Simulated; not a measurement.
## Geometry relaxation, with input and output: SnHClOF2 (charge +1)

The run: geometry relaxation of SnHClOF2, charge +1, multiplicity 2. Method and program: HF/3-21G, UHF.

The geometry was optimised with HF/3-21G. Figures and captions count atoms from 1; the log counts them from 0 in places.

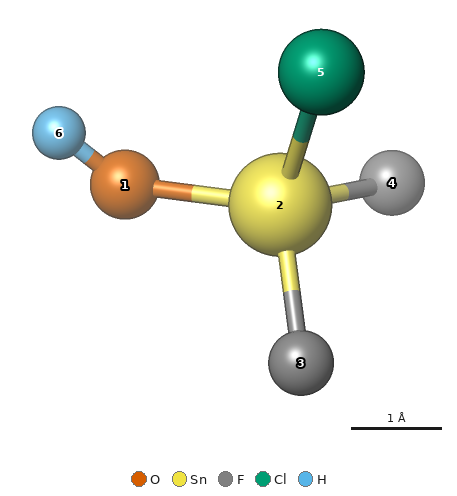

Fig. 1: The input geometry (ball-and-stick view, seen at a tilt; atoms are numbered from 1 in the order of the input). Sticks mark near contacts. Bond lengths as drawn: Cl–Sn 2.37 Å, F–Sn 1.86 Å, H–O 0.96 Å and O–Sn 1.88 Å.

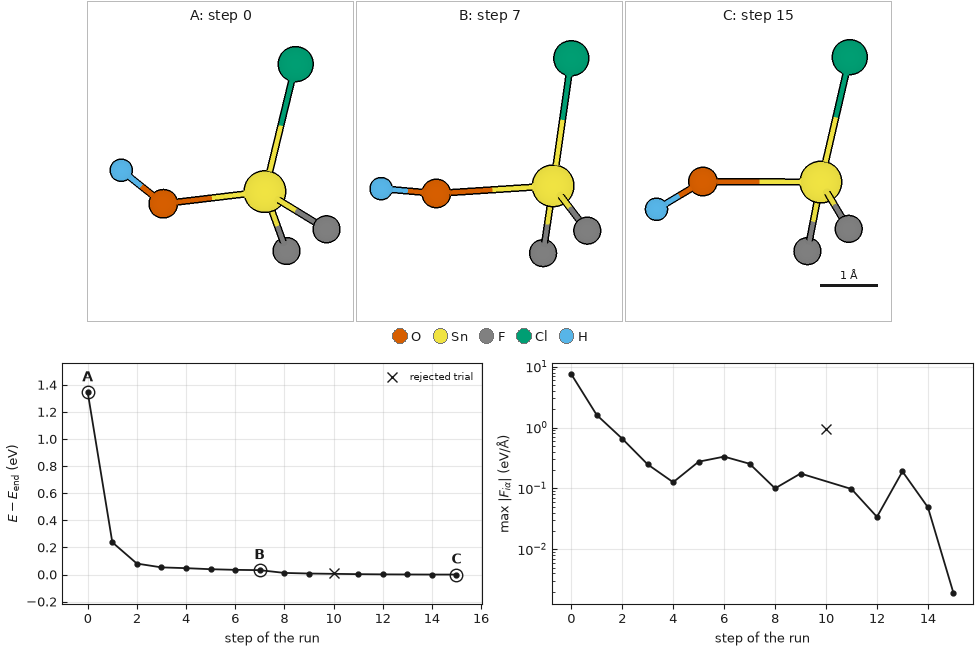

Fig. 2: Frames of the relaxation (ball-and-stick view, seen at a tilt) above the curves, on which the letters mark them (the first geometry is step 0 here and step 1 in the log).

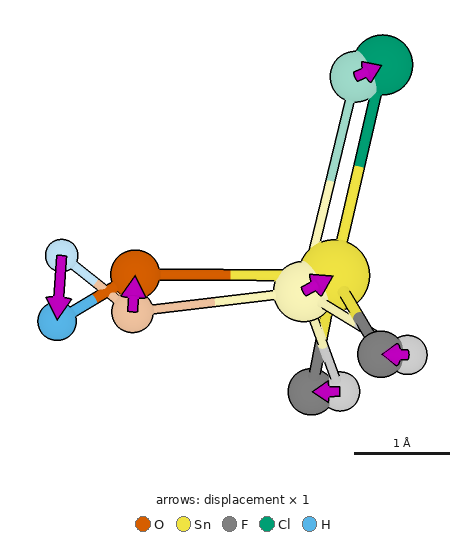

Fig. 3: Start (faint) and end (solid) with the displacements as pink arrows, at true length (ball-and-stick view, seen at a tilt). The two geometries are laid on each other by the best rigid fit. The largest move after the best rigid fit is that of H6, 0.70 Å. By element the largest moves are H 0.70 Å, O 0.40 Å, Sn 0.38 Å, Cl 0.32 Å, F 0.31 Å. Among the contacts that change: O1–Sn2 1.877 → 2.157 Å, Sn2–Cl5 2.368 → 2.314 Å, O1–H6 0.958 → 0.994 Å, Sn2–F3 1.865 → 1.849 Å. Among the angles that change: O1–Sn2–F3 109.7° → 93.1°, Sn2–O1–H6 134.7° → 149.9°, F3–Sn2–Cl5 110.0° → 121.9°. After 15 geometry steps the energy has fallen by 1.344 eV. The largest force component goes from 7.5 to 0.0019 eV/Å. The line search rejected the trial step at point 10 (counted from 0) and went back. (Atoms are counted from 1 in the order of the input.)

The input that produced these results follows, with the program's output.

### Input file
```yaml
crystal:
  periodic: [false, false, false]
  atoms:
    - {symbol: O, position_ang: [-0.684575, 0.167490, 1.318380]}
    - {symbol: Sn, position_ang: [0.214897, -0.246401, -0.275646]}
    - {symbol: F, position_ang: [1.940707, -0.836065, 0.112418]}
    - {symbol: F, position_ang: [-0.614323, -1.694964, -1.106848]}
    - {symbol: Cl, position_ang: [0.302773, 1.597163, -1.759086]}
    - {symbol: H, position_ang: [-1.117478, 0.948577, 1.664682]}
basis:
  gaussian:
    orbitals: 3-21G.json
total_charge: 1
magnetization:
  spin_polarized: true
  initial_magnetization: 1
hamiltonian:
  xc: hf
relax: {}
```

Command:
```bash
dft run input.yaml --threads 1 --pin off --max-ram 3480MiB --events-out events.jsonl --progress --plain --runs-dir runs
```

### The program's output
```
The last accepted step is kept in runs//last_step.txt (removed where the run ends without a failure and the disk answers)
Functional definition: HF
  name "HF"
  exchange = exact_x
  correlation = 0
917 factors; integrals over basis functions are off by at most 1.1e-4 eV
mean field evaluation 1: about -183030.2569 eV, gradient 4.9e1 eV
mean field evaluation 2: about -183030.2758 eV, gradient 4.9e1 eV
mean field evaluation 4: about -183038.3178 eV, gradient 2.9e0 eV
mean field evaluation 8: about -183038.4074 eV, gradient 9.4e-3 eV
mean field evaluation 16: about -183038.4072 eV, gradient 9.2e-5 eV
mean field evaluation 32: about -183038.4059 eV, gradient 6.1e-3 eV
mean field evaluation 64: about -183038.4060 eV, gradient 3.4e-3 eV
mean field evaluation 96: about -183037.8371 eV, gradient 2.1e0 eV
mean field evaluation 128: about -183037.4277 eV, gradient 9.3e-1 eV
mean field evaluation 160: about -183037.1453 eV, gradient 2.7e1 eV
mean field evaluation 192: about -183038.7969 eV, gradient 1.1e-1 eV
mean field evaluation 224: about -183038.8918 eV, gradient 1.9e-1 eV
mean field evaluation 256: about -183038.4071 eV, gradient 3.0e-2 eV
mean field -183038.97687163 eV, -6726.5583317577 hartree, gradient 2.2e-6 eV, S^2 0.754156; 5 other end points of the search recorded, 0 dependent functions left out
the calculation of the forces begins
reference -183038.97687163 eV, -6726.5583317577 hartree; 47, 46 occupied and 28, 29 virtual orbitals, 917 factors
relax step   1: F+E_penalty+E_count = -183038.97687163 eV  Δ(F+E_penalty+E_count) = +0.000e0 eV  max|allowed force component| = 7.513e0 eV/Å  Δτ_max = 0.0000 Å  (477 SCF iters, accepted)
these checks for a lower state are left out or cut short: starts, cluster_reference, orbital_swaps, neighbouring_geometries, increment
917 factors; integrals over basis functions are off by at most 1.2e-4 eV
mean field evaluation 288: about -183036.8057 eV, gradient 2.1e1 eV
mean field -183040.08307703 eV, -6726.5989840566 hartree, gradient 1.1e-6 eV, S^2 0.754541; 1 other end points of the search recorded, 0 dependent functions left out
[... from here on the field's lines of each further geometry are left out, up to the last ...]
relax step   2: F+E_penalty+E_count = -183040.08307703 eV  Δ(F+E_penalty+E_count) = -1.106e0 eV  max|allowed force component| = 1.604e0 eV/Å  Δτ_max = 0.1982 Å  (120 SCF iters, accepted)
relax step   3: F+E_penalty+E_count = -183040.24021535 eV  Δ(F+E_penalty+E_count) = -1.571e-1 eV  max|allowed force component| = 6.553e-1 eV/Å  Δτ_max = 0.1511 Å  (75 SCF iters, accepted)
relax step   4: F+E_penalty+E_count = -183040.26827111 eV  Δ(F+E_penalty+E_count) = -2.806e-2 eV  max|allowed force component| = 2.476e-1 eV/Å  Δτ_max = 0.0479 Å  (47 SCF iters, accepted)
relax step   5: F+E_penalty+E_count = -183040.27396976 eV  Δ(F+E_penalty+E_count) = -5.699e-3 eV  max|allowed force component| = 1.262e-1 eV/Å  Δτ_max = 0.0423 Å  (46 SCF iters, accepted)
relax step   6: F+E_penalty+E_count = -183040.28177465 eV  Δ(F+E_penalty+E_count) = -7.805e-3 eV  max|allowed force component| = 2.743e-1 eV/Å  Δτ_max = 0.0888 Å  (85 SCF iters, accepted)
relax step   7: F+E_penalty+E_count = -183040.28639571 eV  Δ(F+E_penalty+E_count) = -4.621e-3 eV  max|allowed force component| = 3.325e-1 eV/Å  Δτ_max = 0.0787 Å  (85 SCF iters, accepted)
relax step   8: F+E_penalty+E_count = -183040.28871855 eV  Δ(F+E_penalty+E_count) = -2.323e-3 eV  max|allowed force component| = 2.538e-1 eV/Å  Δτ_max = 0.0162 Å  (52 SCF iters, accepted)
relax step   9: F+E_penalty+E_count = -183040.30908307 eV  Δ(F+E_penalty+E_count) = -2.036e-2 eV  max|allowed force component| = 1.000e-1 eV/Å  Δτ_max = 0.2000 Å  (59 SCF iters, accepted)
relax step  10: F+E_penalty+E_count = -183040.31357324 eV  Δ(F+E_penalty+E_count) = -4.490e-3 eV  max|allowed force component| = 1.754e-1 eV/Å  Δτ_max = 0.0782 Å  (51 SCF iters, accepted)
relax step  11: F+E_penalty+E_count = -183040.30643627 eV  Δ(F+E_penalty+E_count) = +7.137e-3 eV  max|allowed force component| = 9.392e-1 eV/Å  Δτ_max = 0.0758 Å  (49 SCF iters, rejected (line search))
relax step  12: F+E_penalty+E_count = -183040.31823158 eV  Δ(F+E_penalty+E_count) = -4.658e-3 eV  max|allowed force component| = 9.761e-2 eV/Å  Δτ_max = 0.0379 Å  (48 SCF iters, accepted)
relax step  13: F+E_penalty+E_count = -183040.31972699 eV  Δ(F+E_penalty+E_count) = -1.495e-3 eV  max|allowed force component| = 3.402e-2 eV/Å  Δτ_max = 0.0295 Å  (45 SCF iters, accepted)
relax step  14: F+E_penalty+E_count = -183040.32054312 eV  Δ(F+E_penalty+E_count) = -8.161e-4 eV  max|allowed force component| = 1.897e-1 eV/Å  Δτ_max = 0.0539 Å  (49 SCF iters, accepted)
relax step  15: F+E_penalty+E_count = -183040.32115188 eV  Δ(F+E_penalty+E_count) = -6.088e-4 eV  max|allowed force component| = 4.881e-2 eV/Å  Δτ_max = 0.0089 Å  (44 SCF iters, accepted)
the calculation of the forces begins
reference -183040.32130612 eV, -6726.6077388141 hartree; 47, 46 occupied and 28, 29 virtual orbitals, 917 factors
relax step  16: F+E_penalty+E_count = -183040.32130612 eV  Δ(F+E_penalty+E_count) = -1.542e-4 eV  max|allowed force component| = 1.927e-3 eV/Å  Δτ_max = 0.0135 Å  (45 SCF iters, accepted)
917 factors; integrals over basis functions are off by at most 2.3e-4 eV
mean field evaluation 480: about -183040.2365 eV, gradient 1.8e-1 eV
mean field evaluation 512: about -183033.1059 eV, gradient 2.8e0 eV
mean field evaluation 544: about -183035.4203 eV, gradient 5.3e0 eV
mean field evaluation 576: about -183033.3935 eV, gradient 3.1e1 eV
mean field evaluation 608: about -183029.9992 eV, gradient 3.0e0 eV
mean field -183040.32130612 eV, -6726.6077388141 hartree, gradient 4.7e-6 eV, S^2 0.754350; 4 other end points of the search recorded, 0 dependent functions left out
the calculation of the forces begins
reference -183040.32130612 eV, -6726.6077388141 hartree; 47, 46 occupied and 28, 29 virtual orbitals, 917 factors
Total energy: -183040.32130612 eV, -6726.6077388141 hartree
Atom 0 at    -0.702058     0.513429     1.115703 Å, force    -0.001927    -0.001166     0.000817 eV/Å
Atom 1 at     0.363789    -0.202845    -0.617028 Å, force     0.001493    -0.000772    -0.000361 eV/Å
Atom 2 at     1.830845    -0.728552     0.378454 Å, force    -0.000736     0.000890    -0.000685 eV/Å
Atom 3 at    -0.809521    -1.606081    -0.888630 Å, force    -0.000804    -0.000274     0.001049 eV/Å
Atom 4 at     0.446731     1.611153    -2.051187 Å, force     0.001308     0.001260    -0.001348 eV/Å
Atom 5 at    -1.087786     0.348696     2.016589 Å, force     0.000665     0.000062     0.000529 eV/Å
Dipole moment:    -0.521960     0.205772     0.938745 e Å
```

### Trajectory as extended XYZ (Å, eV, eV/Å), 16 frames, from step=1 to step=16
```
6
Properties=species:S:1:pos:R:3:forces:R:3 step=1 energy=-183038.97687
O    -0.6846    0.1675    1.3184   -2.0552   0.2921   4.1136
Sn    0.2149   -0.2464   -0.2756    4.3007  -2.1195  -7.5135
F     1.9407   -0.8361    0.1124   -0.5357   0.2394   0.5552
F    -0.6143   -1.6950   -1.1068   -0.2527   0.3351   0.6917
Cl    0.3028    1.5972   -1.7591   -0.2817  -0.2083   0.7373
H    -1.1175    0.9486    1.6647   -1.1754   1.4611   1.4157
6
Properties=species:S:1:pos:R:3:forces:R:3 step=2 energy=-183040.08308
O    -0.6879    0.2014    1.3012   -0.3900   0.2422   0.6442
Sn    0.3081   -0.2795   -0.4474    1.1932  -1.2727  -1.6042
F     1.9649   -0.8566    0.1771   -0.5356   0.2318   0.1354
F    -0.6620   -1.7395   -1.0763    0.0512   0.4305   0.4167
Cl    0.2721    1.6451   -1.7285   -0.1164   0.2691   0.0548
H    -1.1532    0.9648    1.7277   -0.2024   0.0990   0.3532
6
Properties=species:S:1:pos:R:3:forces:R:3 step=3 energy=-183040.24021
O    -0.6522    0.1972    1.2292   -0.3587   0.5384   0.3644
Sn    0.3770   -0.2940   -0.5812    0.2531  -0.6553  -0.0762
F     1.9337   -0.8434    0.2865   -0.4958   0.2480  -0.3299
F    -0.7315   -1.7387   -0.9841    0.3567   0.5373   0.0771
Cl    0.2599    1.7191   -1.7545    0.0296  -0.2545   0.1176
H    -1.1449    0.8957    1.7580    0.2150  -0.4140  -0.1530
6
Properties=species:S:1:pos:R:3:forces:R:3 step=4 energy=-183040.26827
O    -0.6625    0.2239    1.2320   -0.1273   0.2476   0.0882
Sn    0.3822   -0.3037   -0.5849   -0.0020  -0.0866   0.0659
F     1.9348   -0.8272    0.2712   -0.0274   0.0210  -0.0175
F    -0.7296   -1.7219   -0.9983    0.0152   0.0357   0.0034
Cl    0.2769    1.6859   -1.7664    0.0106   0.0220  -0.0374
H    -1.1599    0.8789    1.8003    0.1310  -0.2398  -0.1026
6
Properties=species:S:1:pos:R:3:forces:R:3 step=5 energy=-183040.27397
O    -0.6637    0.2392    1.2242   -0.0324   0.1130  -0.0138
Sn    0.3833   -0.3004   -0.5893   -0.0474   0.0600   0.0586
F     1.9308   -0.8182    0.2750    0.0385  -0.0126   0.0241
F    -0.7352   -1.7128   -0.9943   -0.0304  -0.0354  -0.0078
Cl    0.2920    1.6783   -1.7922    0.0107   0.0012  -0.0230
H    -1.1652    0.8497    1.8304    0.0610  -0.1262  -0.0381
6
Properties=species:S:1:pos:R:3:forces:R:3 step=6 energy=-183040.28178
O    -0.6593    0.2878    1.1996    0.1855  -0.1552  -0.2684
Sn    0.3815   -0.2865   -0.5904    0.0171   0.0210  -0.0053
F     1.9252   -0.8092    0.2792    0.0118  -0.0083   0.0201
F    -0.7460   -1.6972   -0.9783   -0.0316  -0.0255   0.0165
Cl    0.3186    1.6646   -1.8352    0.0098   0.0292  -0.0372
H    -1.1780    0.7764    1.8790   -0.1927   0.1388   0.2743
6
Properties=species:S:1:pos:R:3:forces:R:3 step=7 energy=-183040.28640
O    -0.6578    0.3018    1.1867   -0.2548   0.2435   0.3029
Sn    0.3839   -0.2696   -0.6021   -0.0148   0.0180   0.0274
F     1.9162   -0.7924    0.2885    0.0138  -0.0057  -0.0070
F    -0.7618   -1.6763   -0.9555   -0.0022   0.0024   0.0030
Cl    0.3517    1.6558   -1.8923    0.0044  -0.0209   0.0062
H    -1.1903    0.7166    1.9286    0.2537  -0.2371  -0.3325
6
Properties=species:S:1:pos:R:3:forces:R:3 step=8 energy=-183040.28872
O    -0.6580    0.3064    1.1827   -0.2067   0.2055   0.2456
Sn    0.3849   -0.2659   -0.6014    0.0006   0.0052   0.0105
F     1.9181   -0.7909    0.2866    0.0078  -0.0055  -0.0122
F    -0.7661   -1.6702   -0.9474    0.0006   0.0012   0.0025
Cl    0.3562    1.6557   -1.8971    0.0042  -0.0191   0.0073
H    -1.1930    0.7007    1.9304    0.1936  -0.1873  -0.2538
6
Properties=species:S:1:pos:R:3:forces:R:3 step=9 energy=-183040.30908
O    -0.6653    0.4323    1.1386   -0.0038   0.0680  -0.0058
Sn    0.3783   -0.2414   -0.6086   -0.0211   0.1000  -0.0813
F     1.8861   -0.7642    0.3223    0.0095  -0.0274   0.0405
F    -0.7895   -1.6395   -0.9205    0.0034  -0.0295  -0.0095
Cl    0.3987    1.6366   -1.9689    0.0001  -0.0621   0.0258
H    -1.1664    0.5120    1.9910    0.0119  -0.0490   0.0303
6
Properties=species:S:1:pos:R:3:forces:R:3 step=10 energy=-183040.31357
O    -0.6695    0.4647    1.1442   -0.0870   0.0585   0.1383
Sn    0.3636   -0.2135   -0.6139    0.0216  -0.0931  -0.0023
F     1.8352   -0.7587    0.3652   -0.0087   0.0536  -0.0135
F    -0.7721   -1.6344   -0.9456   -0.0267   0.0247   0.0205
Cl    0.4113    1.6203   -2.0265    0.0092   0.0044   0.0325
H    -1.1265    0.4574    2.0305    0.0917  -0.0480  -0.1754
6
Properties=species:S:1:pos:R:3:forces:R:3 step=11 energy=-183040.30644 accepted=F
O    -0.6705    0.5082    1.1122   -0.4918  -0.0986   0.9392
Sn    0.3639   -0.2245   -0.6211    0.0319   0.0790  -0.0542
F     1.8445   -0.7276    0.3657   -0.0074  -0.0504  -0.0016
F    -0.8111   -1.6254   -0.9008    0.0320   0.0112   0.0040
Cl    0.4351    1.6218   -2.0185   -0.0108  -0.0498  -0.0096
H    -1.1199    0.3832    2.0165    0.4461   0.1085  -0.8778
6
Properties=species:S:1:pos:R:3:forces:R:3 step=12 energy=-183040.31823
O    -0.6723    0.4921    1.1345   -0.0500   0.0115   0.0693
Sn    0.3651   -0.2180   -0.6136    0.0126  -0.0049  -0.0135
F     1.8430   -0.7492    0.3629   -0.0157   0.0132   0.0000
F    -0.7883   -1.6292   -0.9257   -0.0075   0.0142   0.0262
Cl    0.4192    1.6185   -2.0227    0.0037  -0.0097   0.0156
H    -1.1247    0.4215    2.0186    0.0569  -0.0242  -0.0976
6
Properties=species:S:1:pos:R:3:forces:R:3 step=13 energy=-183040.31973
O    -0.6751    0.4989    1.1222   -0.0321   0.0195   0.0340
Sn    0.3694   -0.2182   -0.6191   -0.0157   0.0302   0.0143
F     1.8392   -0.7413    0.3731    0.0095  -0.0074  -0.0103
F    -0.8010   -1.6202   -0.9065    0.0019  -0.0101  -0.0002
Cl    0.4226    1.6205   -2.0242    0.0129  -0.0135  -0.0059
H    -1.1133    0.3962    2.0085    0.0236  -0.0187  -0.0320
6
Properties=species:S:1:pos:R:3:forces:R:3 step=14 energy=-183040.32054
O    -0.6872    0.5242    1.1189   -0.0962  -0.0540   0.1897
Sn    0.3640   -0.2056   -0.6174    0.0084   0.0192  -0.0043
F     1.8312   -0.7303    0.3785   -0.0021  -0.0045  -0.0029
F    -0.8094   -1.6088   -0.8891   -0.0003   0.0019   0.0053
Cl    0.4418    1.6118   -2.0480    0.0022  -0.0061  -0.0038
H    -1.0984    0.3444    2.0110    0.0880   0.0435  -0.1840
6
Properties=species:S:1:pos:R:3:forces:R:3 step=15 energy=-183040.32115
O    -0.6894    0.5156    1.1200   -0.0322  -0.0089   0.0488
Sn    0.3644   -0.2051   -0.6174    0.0035   0.0033   0.0027
F     1.8331   -0.7298    0.3760    0.0015  -0.0045  -0.0008
F    -0.8097   -1.6078   -0.8884    0.0010   0.0016   0.0005
Cl    0.4429    1.6120   -2.0477    0.0004   0.0008  -0.0062
H    -1.0994    0.3509    2.0114    0.0257   0.0077  -0.0451
6
Properties=species:S:1:pos:R:3:forces:R:3 step=16 energy=-183040.32131
O    -0.7021    0.5134    1.1157   -0.0019  -0.0012   0.0008
Sn    0.3638   -0.2028   -0.6170    0.0015  -0.0008  -0.0004
F     1.8308   -0.7286    0.3785   -0.0007   0.0009  -0.0007
F    -0.8095   -1.6061   -0.8886   -0.0008  -0.0003   0.0010
Cl    0.4467    1.6112   -2.0512    0.0013   0.0013  -0.0013
H    -1.0878    0.3487    2.0166    0.0007   0.0001   0.0005
```

### Key numbers

```csv
quantity,value
outcome,converged
total energy,−6726.607739 hartree
basis functions,75
largest force,0.002 eV/Å
⟨S²⟩,0.754
SCF solution under orbital rotations,stable
hardware,"1 thread of Arm Neoverse V2, 112 GiB of memory available, shared host"
wall time,2 min
peak memory,0.3 GiB
```
